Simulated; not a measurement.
## Ligand exchange: GaH2F + C2H6OSn → GaH2(OH) + C2H5FSn

Species: GaH2F `[F][GaH2]`, singlet; C2H6OSn `C[CH2][Sn][OH]`, singlet; GaH2(OH), singlet; C2H5FSn `C[CH2][Sn][F]`, singlet. The partners trade F for OH: Ga–F and Sn–OH bonds give way to Ga–OH and Sn–F.

Shapes, held fixed at every level: PBE0-D4/def2-TZVP. Flexible molecules stand in one conformer, not always the lowest. Programs: an electronic-structure code. The zero-point and thermal change to 298 K, harmonic and unscaled (PBE0-D4/def2-TZVP), is +0.5 kJ/mol.

| level | kind | ΔH(298 K) (kJ/mol) | less CCSD(T)/def2-TZVPP |
| --- | --- | --- | --- |
| HF/def2-SVP | Hartree–Fock | -8.5 | -4.8 |
| SPW92/def2-TZVPP | LDA | -4.8 | -1.1 |
| PBE-D4/def2-TZVPP | GGA | -6.1 | -2.4 |
| BHLYP-D4/def2-TZVPP | global hybrid | -7.4 | -3.7 |
| wB97X-V/def2-TZVPP | range-separated hybrid | -7.9 | -4.2 |
| CCSD/def2-SVP | coupled cluster or CI | -4.6 | -0.9 |
| CCSD/def2-TZVPP | coupled cluster or CI | -5.1 | -1.4 |
| CCSD(T)/def2-TZVPP | coupled cluster or CI | -3.7 | 0.0 |

The highest level, CCSD(T)/def2-TZVPP, gives ΔH(298 K) = -3.7 kJ/mol; the levels span -8.5 to -3.7. That is about zero within the method's error. The column of differences is taken from that level and isn't an error. No measured value is set beside it here. For atoms past krypton def2 sets carry core potentials with scalar relativity. Relativity is left out for Ga. Outer-core shells of Ga, Sn are correlated in most correlated rows, in sets that cover them unevenly.

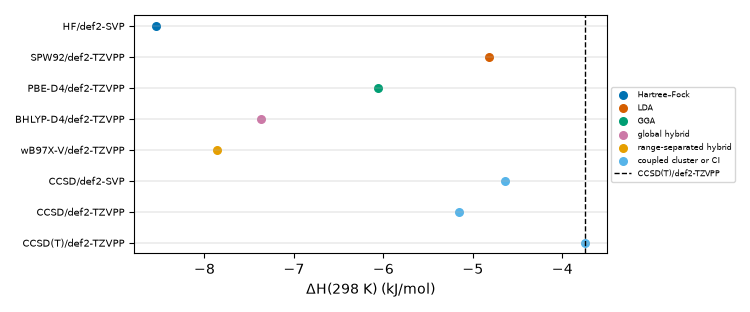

The values of the table, level by level.

Timing: 28 timed runs behind this (inputs of 4 to 10 atoms) took 0.96 s to 1.9 min of wall time each (median 4.3 s), on 2 to 4 threads of AMD EPYC 7R13 or Arm Neoverse V1 (where recorded), plus one NVIDIA H100 GPU for 2 of the runs. Some hosts and some GPUs were shared with other jobs. The program was a development build.
